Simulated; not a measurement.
# Simulated STM of Al(110)-(3x1)-Cu surface alloy

What would an STM show on Al(110)-(3x1)-Cu surface alloy at several biases?

Program: an electronic-structure code. Level of theory: plane-wave DFT, PBE, built-in PAW, in the first sound run; inputs show where later runs differ. Results are calculated unless marked as measured.

### Step 1. The structure

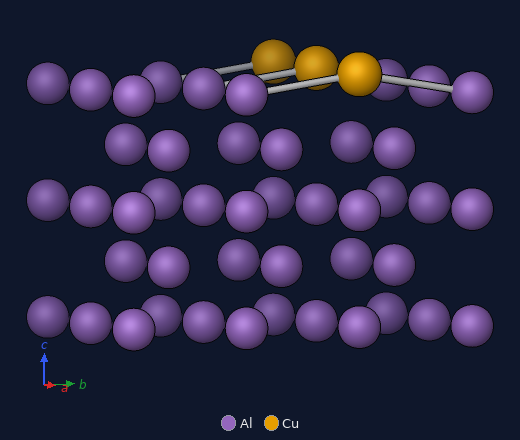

The cell as given, from the side, with the c axis up (aluminium purple, copper orange). 2×1×1 cells are drawn. Bonds to atoms that aren't drawn are left out. Some periodic images of atoms are drawn too.

The cell holds 15 atoms: 14 Al and 1 Cu. Its edges and angles: a = 4.050 Å, b = 8.591 Å, c = 23.204 Å, α = 90.0°, β = 90.0°, γ = 90.0°. Vacuum lies along c.

### Step 2. Relaxing the slab

The structure is relaxed first, because levels and dipoles at a surface follow the positions of the outer atoms.

Contents of input.yaml:

```yaml
crystal:
  lattice:
    - [4.05, 0.0, 0.0]
    - [0.0, 8.5913473914, 0.0]
    - [0.0, 0.0, 23.2035649276]
  atoms:
    - { symbol: Al, position: [0.0, 0.0, 0.3663230209] }
    - { symbol: Al, position: [0.0, 0.33333333, 0.3663230209] }
    - { symbol: Al, position: [0.0, 0.66666667, 0.3663230209] }
    - { symbol: Al, position: [0.5, 0.16666667, 0.4280329882] }
    - { symbol: Al, position: [0.5, 0.5, 0.4280329882] }
    - { symbol: Al, position: [0.5, 0.83333333, 0.4280329882] }
    - { symbol: Al, position: [0.0, 0.0, 0.4897429554] }
    - { symbol: Al, position: [0.0, 0.33333333, 0.4897429554] }
    - { symbol: Al, position: [0.0, 0.66666667, 0.4897429554] }
    - { symbol: Al, position: [0.5, 0.16666667, 0.5514529227] }
    - { symbol: Al, position: [0.5, 0.5, 0.5514529227] }
    - { symbol: Al, position: [0.5, 0.83333333, 0.5514529227] }
    - { symbol: Al, position: [0.0, 0.0, 0.6131628899] }
    - { symbol: Al, position: [0.0, 0.33333333, 0.6131628899] }
    - { symbol: Cu, position: [0.0, 0.66666667, 0.6336769791] }
kpoints:
  mp_grid: { grid: [7, 4, 1] }
hamiltonian:
  xc: pbe
scf:
  occupations: { method: fermi_dirac, width: 0.1 }
  convergence: { dr2_threshold: 1.0e-08 }
efield:
  axis: 3
  dipole_correction: true
  ramp_position: 0.97
  ramp_width: 0.06
relax:
  f_tol: 0.015
  max_steps: 90
  constraints: [{ sites: [0, 1, 2, 3, 4, 5] }]
output:
  write_potential: true
  write_density: true
  volumetric_format: npy
```

On the command line:

```bash
dft run input.yaml --threads 4 --pin off --max-ram 6144MiB --backend cpu --events-out ev --progress --plain --runs-dir out
```

Numbers of over 12 decimals in the logs are rounded to 6 here.

Log:

```text
Engine: dft, x86_64-unknown-linux-gnu
Pseudopotentials: kind: paw
Pseudopotential: Al, paw, valence charge 3, recommended cutoff 420 eV (normal), Al.paw
Pseudopotential: Cu, paw, valence charge 19, recommended cutoff 420 eV (normal), Cu.paw
Functional definition: PBE
  parameter kappa = 0.804
  parameter beta = 0.066725
  exchange = pbe_x(kappa = kappa, mu = beta*pi^2/3)
  correlation = pbe_c(beta = beta)
Crystal: 15 atoms, lattice volume = 807.367 Å³
Basis set: ecut = 420 eV, 15773 PW (Γ), exchange–correlation on 60×120×320 points (8 copies of the dense FFT grid, shifted against one another)
Bands: 46, of which v1, the nominal top of the filled ones, is band 31 counted from 1 (30 counted from 0)
Symmetry: 4 space group operations
Space group: Pmm2 (ITA 25), of the structure as read, at distance tolerance 9.3e-5 Å
k-points: 12 of 28
Non-local potential: Al, projectors of the file, l = 0: 2, l = 1: 2, l = 2: 1
Non-local potential: Cu, projectors of the file, l = 0: 3, l = 1: 2, l = 2: 3, l = 3: 1
PAW form: soft (Blöchl's): semilocal exchange-correlation on the pseudo side does not see the compensation charge
PAW one-centre angular grid: Al, 110 points (default); XC on 64 Gauss nodes
PAW one-centre angular grid: Cu, 590 points (default); XC on 64 Gauss nodes
Initial density: superposition of atomic densities (neutral atoms: chi_scale 0, normalization atom), corrected by the library's trained network
Initial wavefunctions: pseudopotential atomic-orbital guess
Functional: x = pbe(κ = 0.804, μ = 0.219515), c = pbe(β = 0.066725)
SCF iter   1: F=—  HF=-14145.246845 eV  |F-HF|=—  |Δ(HF+E_count)|=         —  Δρ=1.13e-3  dr2=6.13e-2  ethr=1.77e-3  p=-0.037 e·Å  D=-8.38e-3 V/Å  ΔV_dip=0.19 eV  dr2_dipole=1.74e-2  V_vac-E_F(+/−)=4.15/3.96 eV  ⟨swp⟩=11.9  Hψ=3334  notcnv=0
efield: sawtooth ramp at fractional position 0.9700 (set: `efield.ramp_position`, or a place that a band, a saddle search or an elastic batch's reference lends), width 0.0600; the density the first Hamiltonian is built on has a dipole p = -0.037 e·Å; the dipole correction subtracts the counter field D = -8.38e-3 V/Å, which shifts the + side's vacuum level by +0.19 eV against the − side's; the planar-averaged density in the ramp window peaks in size at 1.1e-5 e/Å³
preconditioner: auto → LDOS  [metal: Δε(μ)=0.012 eV  Ē_g=5.610 eV  σ=0.100 eV  W_gap=0.03  n_scr=74 (ndim 8)  ℏωp=9.5 eV  f_vac=0.557  D(μ)=6.05/eV (n_scr^D=22)  β→1.0]
SCF iter   2: F=—  HF=-14145.250651 eV  |F-HF|=—  |Δ(HF+E_count)|=   3.81e-3  Δρ=8.05e-4  dr2=1.09e-2  ethr=1.01e-4  p=-0.022 e·Å  D=-4.82e-3 V/Å  ΔV_dip=0.11 eV  dr2_dipole=2.01e-3  V_vac-E_F(+/−)=4.17/4.05 eV  ⟨swp⟩=2.6  Hψ=1032  notcnv=0  defer=4
SCF iter   3: F=—  HF=-14145.251902 eV  |F-HF|=—  |Δ(HF+E_count)|=   1.25e-3  Δρ=1.48e-3  dr2=1.14e-2  ethr=1.78e-5  p=-0.021 e·Å  D=-4.82e-3 V/Å  ΔV_dip=0.11 eV  dr2_dipole=5.46e-5  V_vac-E_F(+/−)=4.16/4.04 eV  ⟨swp⟩=2.0  Hψ=908  notcnv=0  defer=3
SCF iter   4: F=—  HF=-14145.249979 eV  |F-HF|=—  |Δ(HF+E_count)|=   1.92e-3  Δρ=1.45e-4  dr2=1.95e-4  ethr=1.78e-5  p=-0.023 e·Å  D=-5.14e-3 V/Å  ΔV_dip=0.12 eV  dr2_dipole=5.32e-6  V_vac-E_F(+/−)=4.16/4.04 eV  ⟨swp⟩=2.0  Hψ=668  notcnv=0  defer=3
SCF iter   5: F=—  HF=-14145.250002 eV  |F-HF|=—  |Δ(HF+E_count)|=   2.32e-5  Δρ=4.19e-5  dr2=1.50e-5  ethr=3.19e-7  p=-0.024 e·Å  D=-5.28e-3 V/Å  ΔV_dip=0.12 eV  dr2_dipole=9.04e-7  V_vac-E_F(+/−)=4.17/4.04 eV  ⟨swp⟩=2.0  Hψ=791  notcnv=0  defer=3
SCF iter   6: F=—  HF=-14145.250130 eV  |F-HF|=—  |Δ(HF+E_count)|=   1.28e-4  Δρ=1.30e-5  dr2=1.05e-6  ethr=2.46e-8  p=-0.024 e·Å  D=-5.28e-3 V/Å  ΔV_dip=0.12 eV  dr2_dipole=1.89e-8  V_vac-E_F(+/−)=4.17/4.05 eV  ⟨swp⟩=2.0  Hψ=905  notcnv=0  defer=3
SCF iter   7: F=—  HF=-14145.250151 eV  |F-HF|=—  |Δ(HF+E_count)|=   2.15e-5  Δρ=4.12e-6  dr2=1.38e-7  ethr=1.71e-9  p=-0.024 e·Å  D=-5.29e-3 V/Å  ΔV_dip=0.12 eV  dr2_dipole=5.10e-9  V_vac-E_F(+/−)=4.17/4.05 eV  ⟨swp⟩=2.0  Hψ=828  notcnv=0  defer=3
SCF iter   8: F=—  HF=-14145.250151 eV  |F-HF|=—  |Δ(HF+E_count)|=   7.25e-8  Δρ=1.14e-6  dr2=1.10e-8  ethr=2.27e-10  p=-0.024 e·Å  D=-5.29e-3 V/Å  ΔV_dip=0.12 eV  dr2_dipole=8.12e-10  V_vac-E_F(+/−)=4.17/4.05 eV  ⟨swp⟩=2.2  Hψ=861  notcnv=0  defer=3
SCF iter   9: F=-14145.250151 eV  HF=-14145.250151 eV  |F-HF|=2.90e-9  |Δ(HF+E_count)|=   2.00e-8  Δρ=1.42e-7  dr2=1.40e-10  ethr=1.64e-11  p=-0.024 e·Å  D=-5.29e-3 V/Å  ΔV_dip=0.12 eV  dr2_dipole=1.24e-13  V_vac-E_F(+/−)=4.17/4.05 eV  ⟨swp⟩=9.7  Hψ=3410  notcnv=0
SCF 1 converged in 9 iterations: F = -14145.250151 eV  dr2 = 1.40e-10
  greatest PAW one-centre occupation: 1.000 electrons in one spin orbital (limit 2), on the Cu atom at site 14 (counted from 0), in its partial waves of l = 0
relax step   1: F+E_penalty+E_count = -14145.25015145 eV  Δ(F+E_penalty+E_count) = +0.000e0 eV  max|allowed force component| = 1.291e0 eV/Å  Δτ_max = 0.0000 Å  (9 SCF iters, accepted)
Initial density: handed on by an earlier stage of this run
Initial wavefunctions: those handed on with the density
iter 1 solved again at ethr=5.73e-4 eV; its pass at ethr=3.10e-3 eV (dr2=3.50e-1 eV) is discarded
SCF iter   1: F=—  HF=-14145.641797 eV  |F-HF|=—  |Δ(HF+E_count)|=         —  Δρ=7.92e-3  dr2=3.41e-1  ethr=5.73e-4  p=-0.024 e·Å  D=-5.29e-3 V/Å  ΔV_dip=0.12 eV  dr2_dipole=6.88e-4  V_vac-E_F(+/−)=4.15/4.03 eV  ⟨swp⟩=1.2  Hψ=2145  notcnv=0  defer=6
efield: sawtooth ramp at fractional position 0.9700 (set: `efield.ramp_position`, or a place that a band, a saddle search or an elastic batch's reference lends), width 0.0600; the density the first Hamiltonian is built on has a dipole p = -0.024 e·Å; the dipole correction subtracts the counter field D = -5.29e-3 V/Å, which shifts the + side's vacuum level by +0.12 eV against the − side's; the planar-averaged density in the ramp window peaks in size at 1.6e-6 e/Å³
preconditioner: auto → LDOS  [metal: Δε(μ)=0.038 eV  Ē_g=5.619 eV  σ=0.100 eV  W_gap=0.10  n_scr=74 (ndim 8)  ℏωp=9.5 eV  f_vac=0.559  D(μ)=6.26/eV (n_scr^D=22)  β→1.0]
SCF iter   2: F=—  HF=-14145.722642 eV  |F-HF|=—  |Δ(HF+E_count)|=   8.08e-2  Δρ=1.20e-2  dr2=6.62e-1  ethr=5.59e-4  p=-0.043 e·Å  D=-9.68e-3 V/Å  ΔV_dip=0.22 eV  dr2_dipole=5.55e-3  V_vac-E_F(+/−)=4.26/4.04 eV  ⟨swp⟩=2.8  Hψ=1134  notcnv=0  defer=6  recentre
SCF iter   3: F=—  HF=-14145.593115 eV  |F-HF|=—  |Δ(HF+E_count)|=   1.30e-1  Δρ=3.27e-3  dr2=6.03e-2  ethr=5.59e-4  p=-0.025 e·Å  D=-5.63e-3 V/Å  ΔV_dip=0.13 eV  dr2_dipole=6.98e-4  V_vac-E_F(+/−)=4.17/4.04 eV  ⟨swp⟩=2.2  Hψ=1196  notcnv=0  defer=6
[...]
relax step   4: F+E_penalty+E_count = -14146.07272688 eV  Δ(F+E_penalty+E_count) = -2.150e-1 eV  max|allowed force component| = 8.577e-1 eV/Å  Δτ_max = 0.1950 Å  (9 SCF iters, accepted)
[...]
relax step   5: F+E_penalty+E_count = -14146.20812791 eV  Δ(F+E_penalty+E_count) = -1.354e-1 eV  max|allowed force component| = 3.867e-1 eV/Å  Δτ_max = 0.1950 Å  (10 SCF iters, accepted)
[...]
relax step   6: F+E_penalty+E_count = -14146.27021542 eV  Δ(F+E_penalty+E_count) = -6.209e-2 eV  max|allowed force component| = 4.244e-2 eV/Å  Δτ_max = 0.2000 Å  (9 SCF iters, accepted)
SCF iter   1: F=—  HF=-14146.270750 eV  |F-HF|=—  |Δ(HF+E_count)|=         —  Δρ=3.16e-4  dr2=8.44e-4  ethr=3.67e-5  p=-0.030 e·Å  D=-6.68e-3 V/Å  ΔV_dip=0.16 eV  dr2_dipole=1.45e-6  V_vac-E_F(+/−)=4.17/4.02 eV  ⟨swp⟩=2.0  Hψ=1180  notcnv=0  defer=7
efield: sawtooth ramp at fractional position 0.9700 (set: `efield.ramp_position`, or a place that a band, a saddle search or an elastic batch's reference lends), width 0.0600; the density the first Hamiltonian is built on has a dipole p = -0.030 e·Å; the dipole correction subtracts the counter field D = -6.68e-3 V/Å, which shifts the + side's vacuum level by +0.16 eV against the − side's; the planar-averaged density in the ramp window peaks in size at 1.5e-6 e/Å³
preconditioner: auto → LDOS  [metal: Δε(μ)=0.035 eV  Ē_g=5.987 eV  σ=0.100 eV  W_gap=0.09  n_scr=74 (ndim 8)  ℏωp=9.5 eV  f_vac=0.572  D(μ)=6.96/eV (n_scr^D=22)  β→1.0]
SCF iter   2: F=—  HF=-14146.270807 eV  |F-HF|=—  |Δ(HF+E_count)|=   5.74e-5  Δρ=5.87e-4  dr2=1.70e-3  ethr=1.38e-6  p=-0.030 e·Å  D=-6.75e-3 V/Å  ΔV_dip=0.16 eV  dr2_dipole=3.98e-6  V_vac-E_F(+/−)=4.18/4.02 eV  ⟨swp⟩=2.0  Hψ=1017  notcnv=0  defer=7
SCF iter   3: F=—  HF=-14146.270654 eV  |F-HF|=—  |Δ(HF+E_count)|=   1.53e-4  Δρ=3.80e-4  dr2=7.33e-4  ethr=1.38e-6  p=-0.030 e·Å  D=-6.66e-3 V/Å  ΔV_dip=0.15 eV  dr2_dipole=1.64e-6  V_vac-E_F(+/−)=4.17/4.02 eV  ⟨swp⟩=2.0  Hψ=904  notcnv=0  defer=7
SCF iter   4: F=—  HF=-14146.270542 eV  |F-HF|=—  |Δ(HF+E_count)|=   1.13e-4  Δρ=1.19e-4  dr2=7.13e-5  ethr=1.20e-6  p=-0.030 e·Å  D=-6.69e-3 V/Å  ΔV_dip=0.16 eV  dr2_dipole=1.39e-7  V_vac-E_F(+/−)=4.17/4.02 eV  ⟨swp⟩=2.0  Hψ=615  notcnv=0  defer=7
SCF iter   5: F=—  HF=-14146.270725 eV  |F-HF|=—  |Δ(HF+E_count)|=   1.83e-4  Δρ=2.15e-5  dr2=2.29e-6  ethr=1.17e-7  p=-0.030 e·Å  D=-6.71e-3 V/Å  ΔV_dip=0.16 eV  dr2_dipole=2.46e-9  V_vac-E_F(+/−)=4.17/4.02 eV  ⟨swp⟩=2.8  Hψ=1010  notcnv=0  defer=7
SCF iter   6: F=—  HF=-14146.270738 eV  |F-HF|=—  |Δ(HF+E_count)|=   1.30e-5  Δρ=4.03e-6  dr2=1.19e-7  ethr=3.76e-9  p=-0.030 e·Å  D=-6.71e-3 V/Å  ΔV_dip=0.16 eV  dr2_dipole=9.38e-9  V_vac-E_F(+/−)=4.17/4.02 eV  ⟨swp⟩=2.0  Hψ=916  notcnv=0  defer=7
SCF iter   7: F=—  HF=-14146.270738 eV  |F-HF|=—  |Δ(HF+E_count)|=   4.46e-8  Δρ=1.99e-6  dr2=2.49e-8  ethr=1.95e-10  p=-0.030 e·Å  D=-6.71e-3 V/Å  ΔV_dip=0.16 eV  dr2_dipole=7.78e-10  V_vac-E_F(+/−)=4.17/4.02 eV  ⟨swp⟩=2.2  Hψ=758  notcnv=0  defer=7
SCF iter   8: F=-14146.270738 eV  HF=-14146.270738 eV  |F-HF|=6.16e-9  |Δ(HF+E_count)|=   8.27e-9  Δρ=2.27e-7  dr2=4.57e-10  ethr=1.64e-11  p=-0.030 e·Å  D=-6.71e-3 V/Å  ΔV_dip=0.16 eV  dr2_dipole=3.19e-11  V_vac-E_F(+/−)=4.17/4.02 eV  ⟨swp⟩=9.4  Hψ=3328  notcnv=0
SCF 7 converged in 8 iterations: F = -14146.270738 eV  dr2 = 4.57e-10
relax step   7: F+E_penalty+E_count = -14146.27073833 eV  Δ(F+E_penalty+E_count) = -5.229e-4 eV  max|allowed force component| = 7.232e-3 eV/Å  Δτ_max = 0.0082 Å  (8 SCF iters, accepted)
NSCF: frozen V_eff on 12 k-points
the band table was solved once a step of the walk had ended and its energy, with any forces and stress, was formed, with the checks that follow a solve (3273 applications of the Hamiltonian). They found nothing against the state; the energy, forces and stress were not computed again (output.eigenvalues in the input reference)
SCF converged after 8 iterations
Free energy (F): -14146.270738 eV
Harris-Foulkes:  -14146.270738 eV  (|F-HF|=6.16e-9)
Internal energy: -14146.046954 eV  (E = F + TS)
E sigma→0 (E₀):  -14146.158846 eV
Entropy (-TS):   -0.223785 eV (-14.919 meV/atom)
Fermi energy:    -0.281381 eV
Dipole field:    D = -0.006717 V/Å  (p = -0.029969 e·Å, saw-weighted, corrected)
Work function:   Φ+ = 4.1743 eV   Φ− = 4.0184 eV
Levels:          The Fermi level and band energies are counted from a zero that moves with the ramp; work functions are not
--- Per-component energies (eV) ---
  E_band       = -874.774031
  E_kinetic    = 600.368707
  E_local      = -25375.180722  (includes V_loc(G=0)·N_el)
  E_nonlocal   = 536.952846
  E_hartree    = 12186.226785
  E_xc         = -634.142278
  E_vxc        = -505.118497  (∫ρ·V_xc dr)
  E_paw        = -8205.931398  (= ΣΔE_a)
  E_vpaw       = -504.384428  (= ΣTr[D̂ρ^β])
  E_aug_tail   = 0.000251  (compensation charges beyond the density's cutoff)
  E_efield     = 0.000101  (sawtooth field / dipole correction)
  E_vefield    = 0.136540  (∫n·V_field dr)
  E_ewald      = 6745.658755
  E_smearing   = -0.223785  (= −TS)
  E_closure    = -0.000000  (closes the sum)
  Σ components = -14146.270738   (vs F -14146.270738, Δ=0.00e0)
--- Forces (eV/Å), atoms counted from 1 ---
  atom   1  Al     0.00000000    -0.03724219     0.17934944
  atom   2  Al     0.00000000     0.03724219     0.17934944
  atom   3  Al     0.00000000     0.00000000     0.11846257
  atom   4  Al    -0.00000000     0.00000000    -0.18405175
  atom   5  Al    -0.00000000     0.00092256    -0.14670715
  atom   6  Al    -0.00000000    -0.00092256    -0.14670715
  atom   7  Al    -0.00000000    -0.00723176    -0.00201005
  atom   8  Al    -0.00000000     0.00723176    -0.00201005
  atom   9  Al    -0.00000000     0.00000000    -0.00254455
  atom  10  Al     0.00000000     0.00000000     0.00672766
  atom  11  Al     0.00000000    -0.00231907     0.00100508
  atom  12  Al    -0.00000000     0.00231907     0.00100508
  atom  13  Al     0.00000000     0.00311776    -0.00132989
  atom  14  Al    -0.00000000    -0.00311776    -0.00132989
  atom  15  Cu     0.00000000     0.00000000     0.00080546
  max |Σ_I F_I| component: 1.43e-5 eV/Å
--- Band table (eV; the first three rows and the last of 12) ---
  k-point 0: bands = [... 27 lower, -0.7353, -0.7268, -0.6306, -0.4679, 0.5851, 0.7233, 0.9214, 0.9526, ... 11 higher]
  k-point 1: bands = [... 27 lower, -0.5982, -0.3280, -0.0402, 0.0587, 0.1569, 0.3333, 0.5832, 0.8663, ... 11 higher]
  k-point 2: bands = [... 27 lower, -0.5421, -0.4198, -0.3362, -0.0615, 0.9174, 0.9469, 1.4055, 1.4354, ... 11 higher]
  k-point 11: bands = [... 27 lower, -1.8829, -1.7649, -1.2669, -0.9384, -0.7628, 0.1602, 0.5462, 0.7809, ... 11 higher]
--- Relaxed structure (7 steps of the walk, 7 accepted, 0 SCFs on fresh bases) ---
  F+E_penalty+E_count = -14146.27073833 eV   max|allowed force component| = 7.232e-3 eV/Å
  atoms:
    - { symbol: Al, position: [0.0, 1.6666666713405223e-9, 0.366323] }
    - { symbol: Al, position: [0.0, 0.333333, 0.366323] }
    - { symbol: Al, position: [0.0, 0.666667, 0.366323] }
    - { symbol: Al, position: [0.5, 0.166667, 0.428033] }
    - { symbol: Al, position: [0.5, 0.500000, 0.428033] }
    - { symbol: Al, position: [0.5, 0.833333, 0.428033] }
    - { symbol: Al, position: [-2.2971130865803537e-18, -0.0015621, 0.487335] }
    - { symbol: Al, position: [-2.2971130865803537e-18, 0.334895, 0.487335] }
    - { symbol: Al, position: [-3.88289595439806e-18, 0.666667, 0.485673] }
    - { symbol: Al, position: [0.5, 0.166667, 0.549501] }
    - { symbol: Al, position: [0.5, 0.504205, 0.554312] }
    - { symbol: Al, position: [0.5, 0.829129, 0.554312] }
    - { symbol: Al, position: [-6.650567660643991e-18, -0.00343886, 0.606192] }
    - { symbol: Al, position: [-6.650567660643991e-18, 0.336772, 0.606192] }
    - { symbol: Cu, position: [-4.051662084486291e-17, 0.666667, 0.591212] }
```

Elapsed: 48 s, on 4 threads of Intel Xeon Platinum 8488C (Sapphire Rapids), shared host; peak memory 1.4 GiB.

The steps of the relaxation:

| step | energy less that of the first step (eV) | largest force component (eV/Å) |
| --- | --- | --- |
| 1 | 0.0000 | 1.2911 |
| 2 | -0.3337 | 1.2557 |
| 3 | -0.6075 | 1.1328 |
| 4 | -0.8226 | 0.8577 |
| 5 | -0.9580 | 0.3867 |
| 6 | -1.0201 | 0.0424 |
| 7 | -1.0206 | 0.0072 |

Forces are held to the 4 operations that the run works with; a distortion that breaks them can't arise in this run.

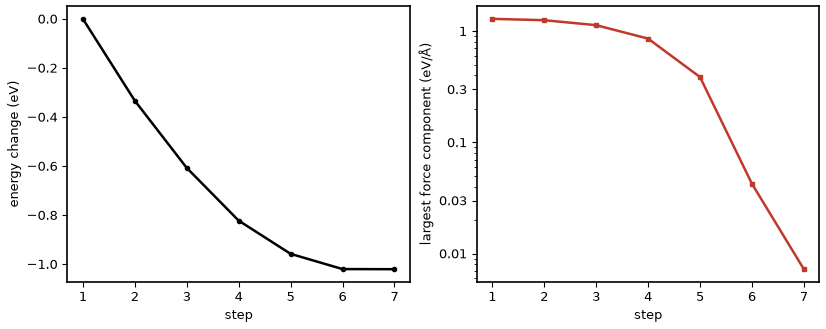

Energy and largest force along the relaxation.

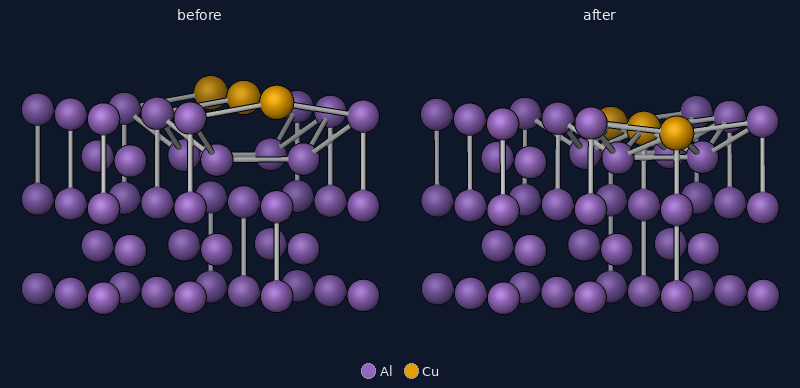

Before and after, at one scale.

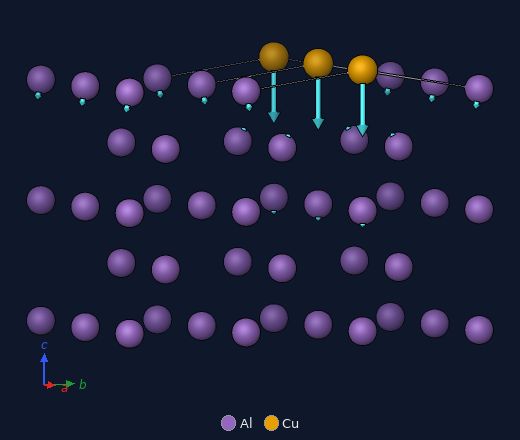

Displacements in the relaxation, exaggerated; the longest in the cell stands for 0.99 Å. Bonds to atoms that aren't drawn are left out. 2×1×1 cells are drawn. Some periodic images of atoms are drawn too.

The atoms that moved most (Å):

| atom | dx | dy | dz | length |
| --- | --- | --- | --- | --- |
| Cu15 | 0.000 | 0.000 | -0.985 | 0.985 |
| Al14 | 0.000 | 0.030 | -0.162 | 0.164 |
| Al13 | 0.000 | -0.030 | -0.162 | 0.164 |
| Al9 | 0.000 | 0.000 | -0.094 | 0.094 |
| Al11 | 0.000 | 0.036 | 0.066 | 0.076 |
| Al12 | 0.000 | -0.036 | 0.066 | 0.076 |
| Al8 | 0.000 | 0.013 | -0.056 | 0.057 |
| Al7 | 0.000 | -0.013 | -0.056 | 0.057 |

This step gave:

```
energy at zero smearing        : -14146.1588 eV
work function, upper face      : 4.174 eV
work function, lower face      : 4.018 eV
dipole along the normal        : -0.02997 e·Å
step between the vacuum levels : 0.1559 eV
```

The relaxation took 7 steps and lowered the energy by 1.0 eV; the largest force on the free atoms ends at 0.0072 eV/Å.

The work function of the upper face is 4.17 eV.

(Continued in part 2 of 3.)

[Logs are printed without paths, hosts, clocks, repeated set-up lines and the standing remarks that a program may print on its own settings, such as how far it seeks lower states.]

[Hosts, paths, dates, database ids (printed as entryN), source tags and the programs' standing remarks are cut or masked in the printed files.]
